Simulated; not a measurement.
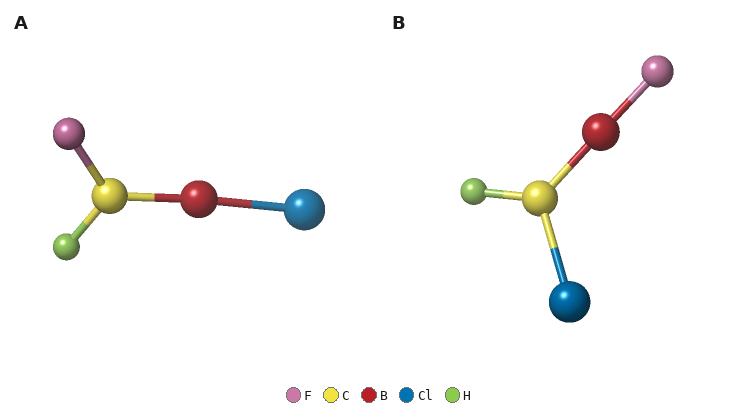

2 stationary structures of one formula. Geometries: PBE-D4/def2-SVP. Electronic energies: PBE-D4/def2-SVP, without zero-point energy. No frequency run is at hand to confirm each as a minimum.

Question: Which is lowest in energy, and by how much?

Answer: B is lowest (Cs); A lies 69.8 kJ/mol above it (Cs).

Of two timed runs behind this (inputs of 5 atoms), the shorter took 9.5 s of wall time and the longer 31 s, on 2 threads of Arm Neoverse V1. The hosts were shared, so the times are rough. The program was a development build.
